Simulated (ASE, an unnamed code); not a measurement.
# Σ3 (111)[11-2] symmetric tilt boundary in Na2S (72 atoms): cheaper and dearer calculations compared, part 3 of 3

Aim: see how far forces, energy, pressure and gap of Σ3 (111)[11-2] symmetric tilt boundary in Na2S (72 atoms) move when the settings change, and what each change costs. A setting counts as converged where the r.m.s. difference of forces stays under 1 % of the r.m.s. force.

unnamed code; Kohn-Sham DFT, PBE, PAW (set soft_2), plane waves.

The cell: 24 S and 48 Na. The host structure and its lattice constant were typed by rule, without a check against the phase diagram.

So far. Step 7 (Support functions medium): Forces differ from the reference by 1.6 meV/Å r.m.s., 0.26 % of their size, well within a tolerance of 1 %; the energy by -0.58 meV/atom. It took 3.5 min and 17 cycles; the reference's time can't be set against it, since the two runs asked for unlike analyses. Step 8 (Accuracy high): Forces differ from the reference by 0.003 meV/Å r.m.s., 5.0e-4 % of their size.

## (10) What the reference run shows

The comparisons rest on this run, so its electronic structure is set out here.

Length of the force by element:

| element | coordination | atoms | mean length of the force (eV/Å) | spread | least | most |
| --- | --- | --- | --- | --- | --- | --- |
| Na | all | 48 | 0.475 | 0.792 | 0.0338 | 3.00 |
| S | all | 24 | 0.774 | 0.902 | 0.0631 | 2.86 |

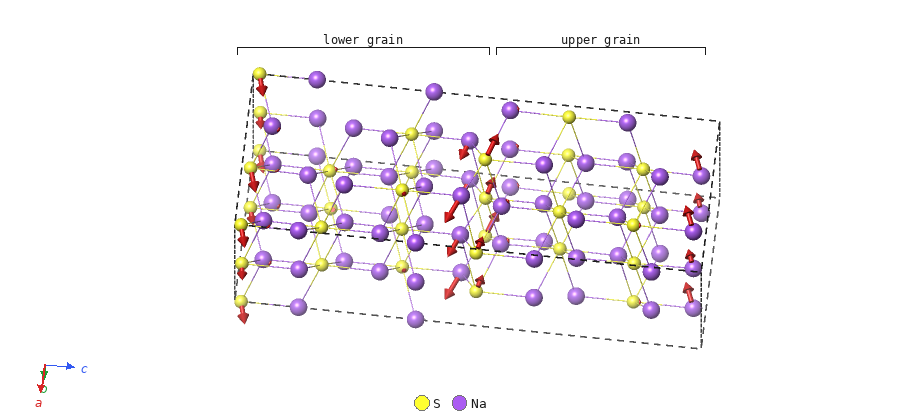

Forces as arrows; the longest in the cell is 3.00 eV/Å. Some periodic images of atoms are drawn too.

Löwdin charges by element (they lack the spilled electrons, 0.030 e an atom on average):

| element | coordination | atoms | mean charge (e) | spread | least | most |
| --- | --- | --- | --- | --- | --- | --- |
| Na | all | 48 | 0.631 | 0.0059 | 0.622 | 0.644 |
| S | all | 24 | -1.17 | 0.0023 | -1.18 | -1.17 |

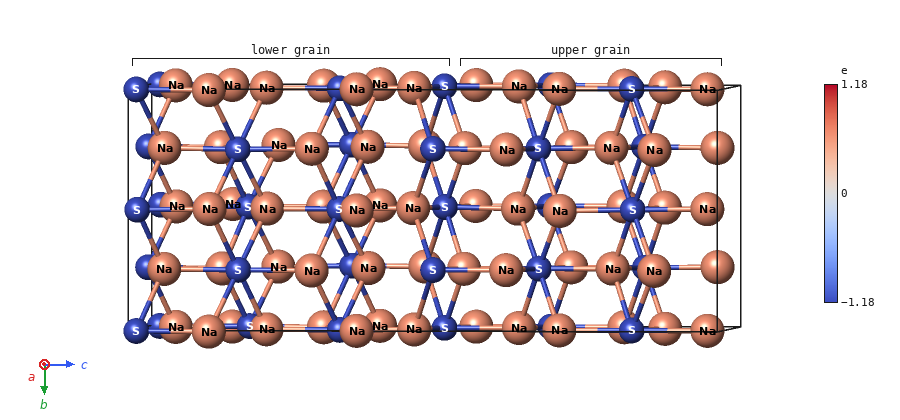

Atoms coloured by Löwdin charge. Some periodic images of atoms are drawn too.

By region:

| region | atoms | mean length of the force (eV/Å) |
| --- | --- | --- |
| lower grain | 36 | 0.576 |
| upper grain | 36 | 0.574 |

States in the cell by windows of 1 eV, zero at the Fermi level; the larger projections on atomic orbitals stand beside the total:

| from (eV) | to (eV) | total | S p | lower grain | upper grain | Na s | S s |
| --- | --- | --- | --- | --- | --- | --- | --- |
| -14 | -12 | 0.0 | 0.0 | 0.0 | 0.0 | 0.0 | 0.0 |
| -12 | -11 | 38.7 | 0.0 | 20.6 | 18.0 | 4.5 | 33.9 |
| -11 | -10 | 9.4 | 0.0 | 3.4 | 6.0 | 0.6 | 8.7 |
| -10 | -4 | 0.0 | 0.0 | 0.0 | 0.0 | 0.0 | 0.0 |
| -4 | -3 | 0.2 | 0.1 | 0.1 | 0.0 | 0.0 | 0.0 |
| -3 | -2 | 55.6 | 43.6 | 28.4 | 26.8 | 10.8 | 0.6 |
| -2 | -1 | 88.2 | 84.4 | 42.4 | 44.2 | 1.8 | 0.1 |
| -1 | 1 | 0.0 | 0.0 | 0.0 | 0.0 | 0.0 | 0.0 |
| 1 | 2 | 1.1 | 0.1 | 0.6 | 0.5 | 0.7 | 0.3 |
| 2 | 3 | 13.0 | 2.0 | 5.3 | 5.1 | 7.0 | 1.4 |
| 3 | 4 | 30.4 | 3.1 | 9.0 | 9.1 | 13.5 | 1.5 |
| 4 | 5 | 25.2 | 1.6 | 6.8 | 6.6 | 11.2 | 0.5 |

Between -26 and -14 eV lie 288 more states.

The stored curve holds about 480 of the 576 electrons; the rest, give or take the few that broadening carries across the Fermi level, lie in deeper levels below its range.

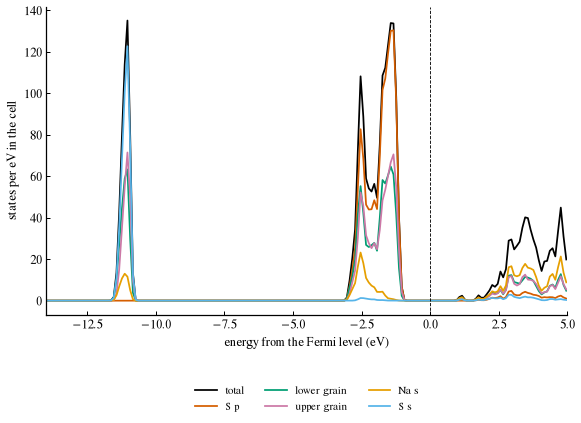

Total and projected density of states, with the broadening of the input.

The levels nearest the highest filled one (over half full), pooled over k-points and spins:

| level less the highest filled one (eV) | occupation |
| --- | --- |
| -0.0442 | 2 |
| -0.0424 | 2 |
| -0.0377 | 2 |
| -0.0268 | 2 |
| -0.0041 | 2 |
| 0 | 2 |
| 2.26 | 0 |
| 2.91 | 0 |
| 3.18 | 0 |
| 3.35 | 0 |
| 3.36 | 0 |
| 3.46 | 0 |

Planar average of the electrostatic potential energy along the normal, with the Fermi level as zero, after a running mean with a triangular window 4 Å wide at its base:

| height (Å) | potential energy (eV) |
| --- | --- |
| 0.0 | -2.22 |
| 0.9 | -1.59 |
| 1.8 | -0.70 |
| 2.7 | -1.26 |
| 3.5 | -2.06 |
| 4.5 | -1.65 |
| 5.4 | -0.85 |
| 6.4 | -1.33 |
| 7.2 | -2.24 |
| 8.1 | -2.09 |
| 9.1 | -1.01 |
| 9.9 | -1.07 |
| 10.8 | -1.95 |
| 11.8 | -1.98 |
| 12.6 | -0.98 |
| 13.5 | -0.64 |
| 14.5 | -1.66 |
| 15.3 | -2.04 |
| 16.2 | -1.31 |
| 17.1 | -0.78 |
| 18.0 | -1.59 |
| 19.0 | -2.23 |
| 19.8 | -1.57 |
| 20.7 | -0.87 |
| 21.7 | -1.54 |
| 22.5 | -2.21 |

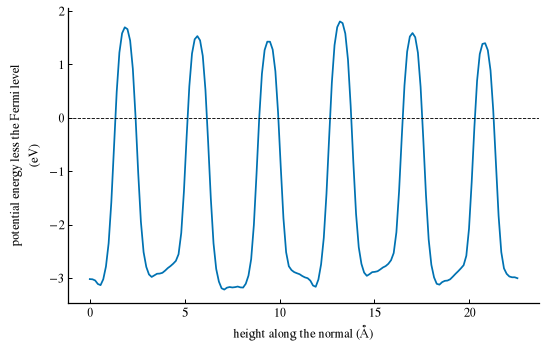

Planar average of the electrostatic potential energy; the dashed line is the Fermi level.

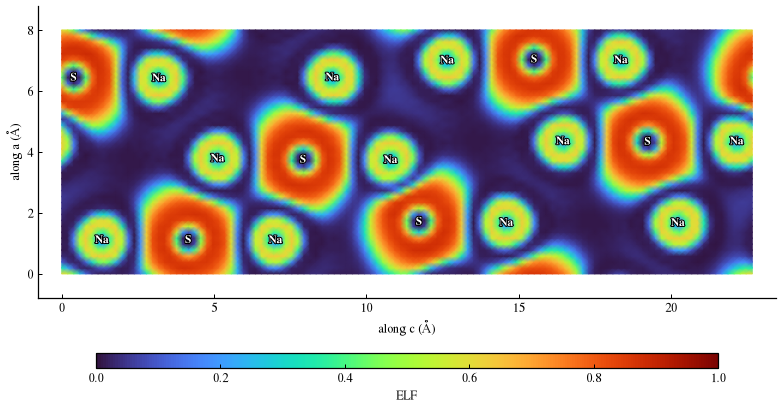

ELF in the ca plane at fractional y = 0.000, with atoms of S and Na within 0.2 Å of it. It is the smooth field of the valence electrons, not physical close to the nuclei. The map starts off the cell's origin, so that atoms lie inside it.

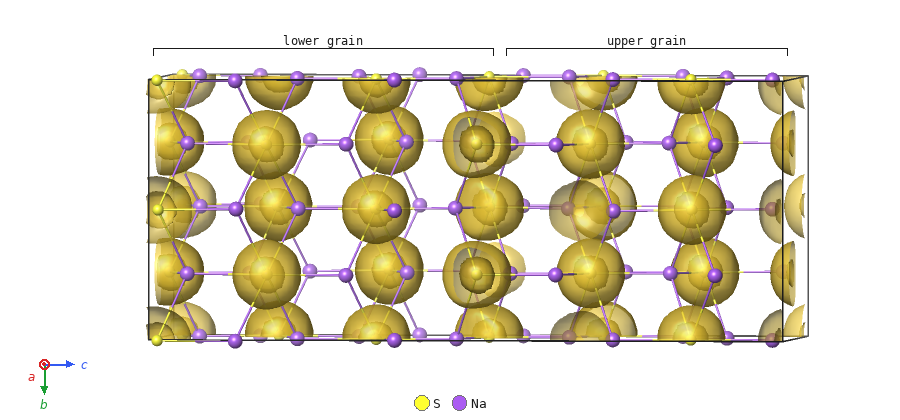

Surface of ELF = 0.8.

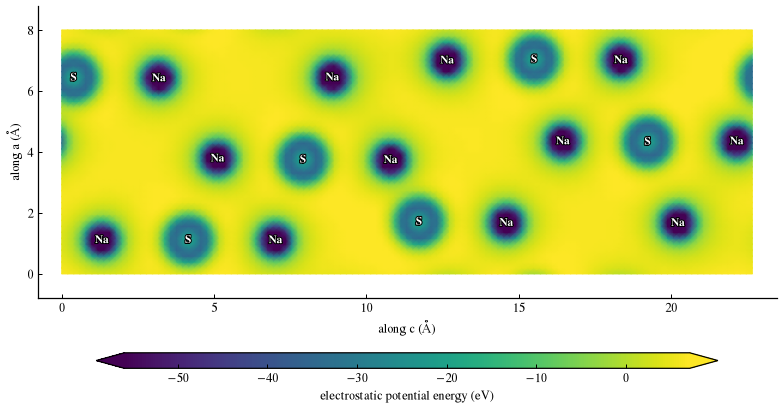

Electrostatic potential energy in the ca plane at fractional y = 0.000, with atoms of S and Na within 0.2 Å of it. With pseudopotentials it is smooth inside the atoms' cores, unlike the true potential. The map starts off the cell's origin, so that atoms lie inside it.

Forces differ by site in this geometry: Na atoms with 2 neighbours bear 2.2 eV/Å on average, against 0.14 eV/Å for those with 4. Mean Löwdin charges: Na +0.63, S -1.17 e (they miss 0.37 % of the electrons, so they add up to more than the cell's charge). The largest share in the top eV of filled states is S p (97 % of the projected weight), and in the lowest eV of empty states Na s (65 % of the projected weight).

## (11) Local order

These statistics describe the geometry on which the runs were made.

Density 1.85 g/cm³, 23.33 Å³ an atom.

Pair distribution functions g(r), in bins of 0.2 Å:

| r (Å) | total | Na-Na | Na-S | S-S |
| --- | --- | --- | --- | --- |
| 2.20 | 0.20 | 0.00 | 0.45 | 0.00 |
| 2.40 | 0.18 | 0.00 | 0.41 | 0.00 |
| 2.60 | 0.00 | 0.00 | 0.00 | 0.00 |
| 2.80 | 5.09 | 0.00 | 11.44 | 0.00 |
| 3.00 | 0.50 | 0.93 | 0.20 | 0.00 |
| 3.20 | 2.79 | 5.42 | 0.88 | 0.00 |
| 3.40 | 0.52 | 1.16 | 0.00 | 0.00 |
| 3.60 | 0.04 | 0.04 | 0.04 | 0.00 |
| 3.80 | 0.55 | 0.61 | 0.61 | 0.00 |
| 4.00 | 0.00 | 0.00 | 0.00 | 0.00 |
| 4.20 | 0.03 | 0.03 | 0.03 | 0.00 |
| 4.40 | 0.30 | 0.22 | 0.22 | 0.98 |
| 4.60 | 4.33 | 6.47 | 0.00 | 13.05 |
| 4.80 | 0.45 | 0.43 | 0.20 | 1.58 |
| 5.00 | 0.01 | 0.02 | 0.00 | 0.00 |
| 5.20 | 0.32 | 0.15 | 0.55 | 0.00 |
| 5.40 | 3.99 | 0.00 | 8.96 | 0.00 |
| 5.60 | 1.23 | 2.56 | 0.20 | 0.00 |
| 5.80 | 0.32 | 0.49 | 0.23 | 0.00 |
| 6.00 | 0.35 | 0.65 | 0.13 | 0.00 |
| 6.20 | 0.20 | 0.27 | 0.18 | 0.00 |
| 6.40 | 0.61 | 0.73 | 0.29 | 1.42 |
| 6.60 | 1.08 | 1.33 | 0.57 | 2.12 |
| 6.80 | 0.11 | 0.09 | 0.17 | 0.00 |
| 7.00 | 0.74 | 0.39 | 1.18 | 0.38 |
| 7.20 | 2.55 | 1.44 | 4.30 | 0.00 |
| 7.40 | 1.57 | 3.17 | 0.35 | 0.00 |
| 7.60 | 0.48 | 0.54 | 0.31 | 0.97 |

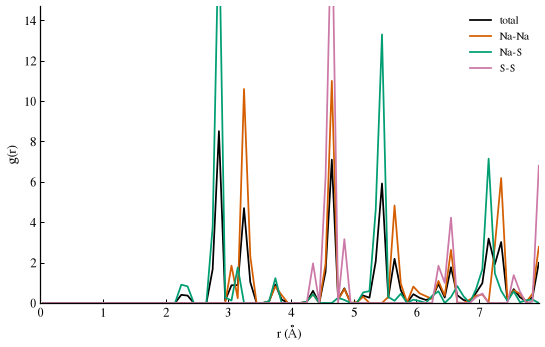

Pair distribution functions, with peaks cut at 14.

Bonds by pair of elements; cutoffs follow the first minimum of g(r), held within bounds set by covalent radii, and pairs that aren't listed don't count as bonded:

| pair A-B | cutoff (Å) | bonds | mean length (Å) | spread (Å) | shortest (Å) | B about A | A about B |
| --- | --- | --- | --- | --- | --- | --- | --- |
| Na-S | 3.08 | 168 | 2.81 | 0.114 | 2.23 | 3.5 | 7 |

The cutoff for Na-S falls short of the minimum of g(r), so counts run low and odd coordinations can be artefacts.

How many atoms have how many bonded neighbours:

| element | mean | 2 | 3 | 4 | 5 | 8 |
| --- | --- | --- | --- | --- | --- | --- |
| Na | 3.5 | 8 | 8 | 32 | 0 | 0 |
| S | 7 | 0 | 0 | 0 | 8 | 16 |

First main peaks of g(r), for some of the pairs, lie near 3.27 Å (Na-Na), 2.83 Å (Na-S) and 4.62 Å (S-S).

The surroundings of Na14, which bears the longest force, nearest first, numbered as they follow in the input and with coordinates relative to it.

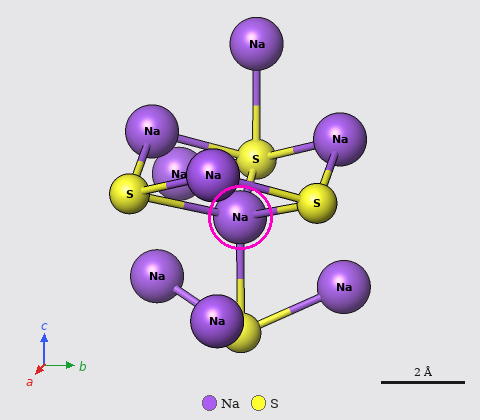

The atoms of the table, within 4.6 Å (arrows a, b, c point along x, y, z); some may hide others; the central atom is ringed.

| atom | x | y | z | distance (Å) | bonds | Löwdin charge (e) | Fx | Fy | Fz (eV/Å) |
| --- | --- | --- | --- | --- | --- | --- | --- | --- | --- |
| Na14 | 0.00 | 0.00 | 0.00 | 0.00 | 2 | 0.63 | 2.77 | 0.03 | -1.14 |
| S43 | -2.02 | -0.01 | 0.94 | 2.23 | 5 | -1.18 | -2.72 | 0.00 | 0.89 |
| S13 | 0.01 | 0.02 | -2.87 | 2.87 | 8 | -1.17 | 0.17 | -0.09 | 0.09 |
| Na71 | -0.71 | -2.31 | 1.84 | 3.04 | 4 | 0.62 | -0.16 | -0.04 | 0.27 |
| Na68 | -0.69 | 2.32 | 1.88 | 3.07 | 4 | 0.63 | -0.21 | -0.03 | 0.21 |
| S37 | 1.92 | 2.29 | 0.94 | 3.13 | 5 | -1.18 | -1.51 | 0.04 | 0.37 |
| S52 | 1.92 | -2.33 | 0.94 | 3.16 | 5 | -1.18 | -1.51 | 0.00 | 0.37 |
| Na3 | -1.29 | 2.29 | -1.94 | 3.26 | 3 | 0.64 | -0.05 | 0.08 | 0.00 |
| Na18 | -1.32 | -2.31 | -1.91 | 3.28 | 3 | 0.64 | 0.03 | 0.00 | -0.03 |
| Na9 | 2.71 | -0.01 | -1.91 | 3.32 | 3 | 0.64 | -0.13 | -0.01 | 0.01 |
| Na50 | 3.27 | 0.00 | 1.86 | 3.76 | 4 | 0.62 | -0.07 | -0.02 | 0.22 |
| Na45 | -2.06 | -0.02 | 3.80 | 4.32 | 4 | 0.63 | 0.02 | 0.06 | -0.08 |
| Na35 | -3.94 | -2.31 | -0.02 | 4.57 | 2 | 0.63 | 1.77 | 0.03 | -0.57 |

The column of bonds counts only the pairs Na-S within 3.08 Å; other neighbours, such as metal atoms beside each other in a compound, aren't counted, and periodic images can show an atom twice.

## (12) What came out

* free energy per atom: -1292.6339 eV/atom
* density: 1.851 g/cm³
* pressure: 1.113 GPa
* r.m.s. force component: 0.5886 eV/Å
* gap (highest filled to lowest empty level): 2.265 eV
* wall time of the 7 DFT runs: 9.4 min

**Reading.** Tightening the reference moves its forces by 5.0e-4 % with the preset high at the same cutoff, within the tolerance. No finished run tests a higher cutoff or a denser k-mesh on its own, so convergence there is open. Of the other numerical variants, support functions medium (0.26 %) and cutoff 250 eV (0.50 %) stay within 1 % of the reference; Γ point alone (1.2 %) and cutoff 200 eV (1.6 %) lie over 1 %. The change to rPW86 exchange with PBE correlation+rVV10 moves the forces by 8.0 meV/Å r.m.s. (1.4 %). At 72 atoms the run with support functions medium takes roughly 2.5 times the time of plane waves (whose run also made extra analyses, so the like-for-like ratio is larger), in 17 SCF cycles against 8. Differences between support functions and plane waves include what basis error the plane-wave run still has.

The highest filled and lowest empty levels differ by 2.26 eV on the run's k-points; the mesh holds the band edges only if they fold onto it, so the gap at this level can be narrower or closed, while semilocal functionals tend to narrow gaps against experiment. Forces differ by site in this geometry: Na atoms with 2 neighbours bear 2.2 eV/Å on average, against 0.14 eV/Å for those with 4.

Caveats: The geometry was built by rule, was displaced at random and isn't relaxed at this level: its force components are 0.59 eV/Å r.m.s.

Measured cost of this study's runs, whether or not they are used above (Na2S, 72 atoms), on shared hosts:

| program | run | level | k-mesh | cutoff | hardware | runs | wall time |
| --- | --- | --- | --- | --- | --- | --- | --- |
| ASE | building the cell | – | – | – | 1 thread of Intel Xeon at 2.80GHz (Skylake/Cascade Lake) | 1 | 0.64 s |
| unnamed code | SCF and DOS | PBE | 2×2×1 | 420 eV | 4 threads of AMD EPYC 7R43 (Zen 3) | 2 | 86 to 88 s each |
| unnamed code | SCF and DOS | – | 2×2×1 | 420 eV | 4 threads of AMD EPYC 7R43 (Zen 3) | 1 | 96 s |
| unnamed code | SCF and DOS (altered settings) | PBE | 2×2×1 | 200 eV | 4 threads of AMD EPYC 7R43 (Zen 3) | 1 | 32 s |
| unnamed code | SCF and DOS (altered settings) | PBE | 1×1×1 | 420 eV | 4 threads of AMD EPYC 7R43 (Zen 3) | 1 | 17 s |
| unnamed code | SCF and DOS (altered settings) | PBE | 2×2×1 | 250 eV | 4 threads of AMD EPYC 7R43 (Zen 3) | 1 | 39 s |
| unnamed code | SCF | PBE, medium-accuracy support functions | 2×2×1 | 420 eV | 4 threads of AMD EPYC 7R43 (Zen 3) | 1 | 3.5 min |

[Hosts, paths, dates, database ids (printed as entryN), source tags and the programs' standing remarks are cut or masked in the printed files.]
